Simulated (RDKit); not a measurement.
# C3H6FN (SMILES NC/C=C/F) at 3 levels

We compute a comparison of 3 runs (MMFF94, UFF, extended Hückel) of C3H6FN. Input form: a Python script.

The results are computed with RDKit 2026.09.1.

1 further run of the same task is left out (set aside as unsound or not needed).

### 1 The molecule

C3H6FN: 11 atoms, total charge 0, spin state singlet. As SMILES, `NC/C=C/F`. Geometry: relaxed at GFN2-xTB. This is one conformer, not always the lowest.

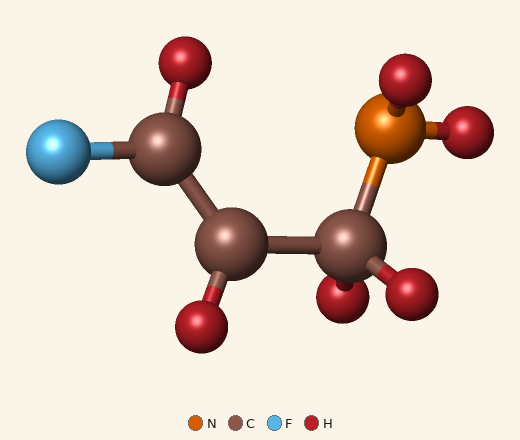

The structure, seen from a chosen angle (nitrogen orange, carbon brown, fluorine blue, hydrogen red).

### 2 The energy at MMFF94 (run 1)

Contents of mol.xyz:

```xyz
11

N     -1.038960     0.513210     0.916950
C     -0.270150     0.866670    -0.263300
C      0.651630    -0.235680    -0.684290
C      0.631120    -1.446750    -0.164940
F      1.483150    -2.404160    -0.576180
H     -0.423340     0.409440     1.716350
H     -1.706850     1.244040     1.132470
H     -0.977750     1.056530    -1.079150
H      0.331440     1.786220    -0.137460
H      1.359630     0.007190    -1.463190
H     -0.039930    -1.796700     0.602720
```

Contents of ff.py:

```python
import json
import numpy as np
from rdkit import Chem
from rdkit.Chem import AllChem
from rdkit.Chem import rdDetermineBonds

m = Chem.MolFromXYZFile("mol.xyz")
rdDetermineBonds.DetermineBonds(m, charge=0)
print("perceived SMILES:", Chem.MolToSmiles(Chem.RemoveHs(m)))
symbols = [a.GetSymbol() for a in m.GetAtoms()]
start = m.GetConformer().GetPositions().copy()

props = AllChem.MMFFGetMoleculeProperties(m, mmffVariant="MMFF94")
ff = AllChem.MMFFGetMoleculeForceField(m, props)
e = ff.CalcEnergy()
g = np.array(ff.CalcGrad()).reshape(-1, 3)
print(f"MMFF94 energy {e:.5f} kcal/mol, gradient norm {np.linalg.norm(g):.4f} kcal/mol/angstrom")
print("atom  type  charge   gradient")
for i, a in enumerate(symbols):
    print(f"{a:<2}{i + 1:<3} {props.GetMMFFAtomType(i):4d} {props.GetMMFFPartialCharge(i):8.4f}  " + " ".join(f"{c:9.4f}" for c in g[i]))
names = ["Bond", "Angle", "StretchBend", "Oop", "Torsion", "VdW", "Ele"]
terms = []
for name in names:
    for other in names:
        getattr(props, f"SetMMFF{other}Term")(other == name)
    terms.append(AllChem.MMFFGetMoleculeForceField(m, props).CalcEnergy())
    print(f"{name:<12} {terms[-1]:11.5f} kcal/mol")
json.dump(dict(symbols=symbols, start=start.tolist(), energy=e, gradient=g.tolist(), charges_other=[props.GetMMFFPartialCharge(i) for i in range(len(symbols))], atom_types=[str(props.GetMMFFAtomType(i)) for i in range(len(symbols))], energy_term_names=names, energy_terms=terms), open("results.json", "w"))
```

Command:

```sh
$ python ff.py
```

Output:

```text
perceived SMILES: NC/C=C/F
MMFF94 energy -17.96769 kcal/mol, gradient norm 37.4915 kcal/mol/angstrom
atom  type  charge   gradient
N 1      8  -0.9900     2.2475   -1.7924    1.7591
C 2      1   0.4082    -3.3949   -1.5705    6.6074
C 3      2  -0.2882     7.2588  -22.1217    3.4164
C 4      2  -0.0005    -6.9639   22.1705   -2.4991
F 5     11  -0.1495     1.3265   -0.3624   -1.0881
H 6     23   0.3600    -2.2332   -3.6097   -3.1248
H 7     23   0.3600     0.6146   -4.5812   -1.4206
H 8      5   0.0000    -2.0100   -0.7976    0.9196
H 9      5   0.0000     7.0380    4.6573   -6.5192
H 10     5   0.1500    -3.0503    1.7731    3.1191
H 11     5   0.1500    -0.8330    6.2346   -1.1698
Bond             0.34299 kcal/mol
Angle            1.42237 kcal/mol
StretchBend     -0.18241 kcal/mol
Oop              0.00029 kcal/mol
Torsion         -3.93813 kcal/mol
VdW              5.07455 kcal/mol
Ele            -20.68735 kcal/mol
```

Wall time 0.12 s (1 thread of Intel Xeon 6975P-C (Granite Rapids), shared host).

### 3 The energy at UFF (run 2)

Contents of mol.sdf:

```

     RDKit          3D

 11 10  0  0  0  0  0  0  0  0999 V2000
   -1.0390    0.5132    0.9170 N   0  0  0  0  0  0  0  0  0  0  0  0
   -0.2702    0.8667   -0.2633 C   0  0  0  0  0  0  0  0  0  0  0  0
    0.6516   -0.2357   -0.6843 C   0  0  0  0  0  0  0  0  0  0  0  0
    0.6311   -1.4468   -0.1649 C   0  0  0  0  0  0  0  0  0  0  0  0
    1.4832   -2.4042   -0.5762 F   0  0  0  0  0  0  0  0  0  0  0  0
   -0.4233    0.4094    1.7164 H   0  0  0  0  0  0  0  0  0  0  0  0
   -1.7068    1.2440    1.1325 H   0  0  0  0  0  0  0  0  0  0  0  0
   -0.9778    1.0565   -1.0792 H   0  0  0  0  0  0  0  0  0  0  0  0
    0.3314    1.7862   -0.1375 H   0  0  0  0  0  0  0  0  0  0  0  0
    1.3596    0.0072   -1.4632 H   0  0  0  0  0  0  0  0  0  0  0  0
   -0.0399   -1.7967    0.6027 H   0  0  0  0  0  0  0  0  0  0  0  0
  2  1  1  0
  3  2  1  0
  4  3  2  0
  5  4  1  0
  6  1  1  0
  7  1  1  0
  8  2  1  0
  9  2  1  0
 10  3  1  0
 11  4  1  0
M  END
$$$$
```

Contents of ff.py:

```python
import json
import numpy as np
from rdkit import Chem
from rdkit.Chem import AllChem

m = Chem.MolFromMolFile("mol.sdf", removeHs=False)
symbols = [a.GetSymbol() for a in m.GetAtoms()]
start = m.GetConformer().GetPositions().copy()

ff = AllChem.UFFGetMoleculeForceField(m)
e = ff.CalcEnergy()
g = np.array(ff.CalcGrad()).reshape(-1, 3)
print(f"UFF energy {e:.5f} kcal/mol, gradient norm {np.linalg.norm(g):.4f} kcal/mol/angstrom")
json.dump(dict(symbols=symbols, start=start.tolist(), energy=e, gradient=g.tolist()), open("results.json", "w"))
```

Command:

```sh
$ python ff.py
```

Output:

```text
UFF energy 9.36113 kcal/mol, gradient norm 81.4687 kcal/mol/angstrom
```

It took 0.12 s on 1 thread of Intel Xeon 6975P-C (Granite Rapids), shared host.

### 4 The charge distribution at extended Hückel (run 3)

mol.xyz is that of step 2.

Contents of job.py:

```python
import json
import numpy as np
from rdkit import Chem
from rdkit.Chem import AllChem
from rdkit.Chem import rdDetermineBonds
from rdkit.Chem import rdEHTTools

m = Chem.MolFromXYZFile("mol.xyz")
symbols = [a.GetSymbol() for a in m.GetAtoms()]
start = m.GetConformer().GetPositions().copy()

ok, res = rdEHTTools.RunMol(m, keepOverlapAndHamiltonianMatrices=True)
if not ok:
    raise RuntimeError("the extended Hueckel run failed")
eps = np.array(res.GetOrbitalEnergies())
nel = res.numElectrons
homo = (nel + 1) // 2 - 1
print(f"{res.numOrbitals} orbitals, {nel} valence electrons, sum of one-electron energies {res.totalEnergy:.4f} eV")
for i in range(max(0, homo - 8), min(len(eps), homo + 4)):
    print(f"{i + 1:4d} {eps[i]:10.4f} eV", "(HOMO)" if i == homo else "(LUMO)" if i == homo + 1 else "")
q = np.array(res.GetAtomicCharges())
print("Mulliken charges:", " ".join(f"{a}{i + 1}={c:+.3f}" for i, (a, c) in enumerate(zip(symbols, q))))
op = res.GetReducedOverlapPopulationMatrix()
pairs = [(k, i, op[i * (i + 1) // 2 + k]) for i in range(len(symbols)) for k in range(i) if abs(op[i * (i + 1) // 2 + k]) > 0.1]
print("reduced overlap populations above 0.1")
for k, i, p in pairs:
    print(f"  {symbols[k]}{k + 1}-{symbols[i]}{i + 1} {p:7.3f}")
json.dump(dict(symbols=symbols, start=start.tolist(), energy=res.totalEnergy * 23.060548, homo=eps[homo], lumo=eps[homo + 1] if homo + 1 < len(eps) else None, orbital_energies=eps.round(4).tolist(), charges_mulliken=q.tolist(), bond_orders=[[k + 1, i + 1, round(p, 4)] for k, i, p in pairs], nel=nel), open("results.json", "w"))
```

Command:

```sh
$ python job.py
```

Output:

```text
26 orbitals, 30 valence electrons, sum of one-electron energies -591.1221 eV
   7   -18.3108 eV
   8   -17.5501 eV
   9   -16.7018 eV
  10   -15.9575 eV
  11   -15.2720 eV
  12   -14.4071 eV
  13   -14.1449 eV
  14   -13.1646 eV
  15   -12.5862 eV (HOMO)
  16    -7.4263 eV (LUMO)
  17     0.9583 eV
  18     1.9027 eV
Mulliken charges: N1=-0.676 C2=+0.248 C3=-0.127 C4=+0.565 F5=-0.555 H6=+0.231 H7=+0.229 H8=+0.011 H9=-0.000 H10=+0.040 H11=+0.035
reduced overlap populations above 0.1
  N1-C2   0.682
  C2-C3   0.800
  C3-C4   1.325
  C4-F5   0.497
  N1-H6   0.728
  N1-H7   0.729
  C2-H8   0.787
  C2-H9   0.776
  C3-H10   0.794
  C4-H11   0.805
```

Run time: 0.12 s. Hardware: 1 thread of Intel Xeon 6975P-C (Granite Rapids), shared host.

Atomic charges (e):

```
atom  Mulliken
  N1    -0.676
  C2    +0.248
  C3    -0.127
  C4    +0.565
  F5    -0.555
  H6    +0.231
  H7    +0.229
  H8    +0.011
  H9    -0.000
 H10    +0.040
 H11    +0.035
```

### 5 Overview of the runs

| run | level | task | energy (Eh) | largest force (eV/Å) | wall time |
| --- | --- | --- | --- | --- | --- |
| 1 | MMFF94 | energy | -0.028633 | 1.020 | 0.12 s |
| 2 | UFF | energy | 0.014918 | 1.824 | 0.12 s |
| 3 | extended Hückel | properties | -21.723337 | – | 0.12 s |

### 6 Results

| quantity | value |
| --- | --- |
| run 3: sum of orbital energies | -21.72334 Eh |
| run 3: HOMO energy | -12.59 eV |
| run 3: LUMO energy | -7.43 eV |
| run 3: HOMO–LUMO gap | 5.16 eV |

**Reading.** Force-field and semi-empirical energies have zeros of their own, so their totals don't compare. All runs together took 0.36 s, the longest 0.12 s.
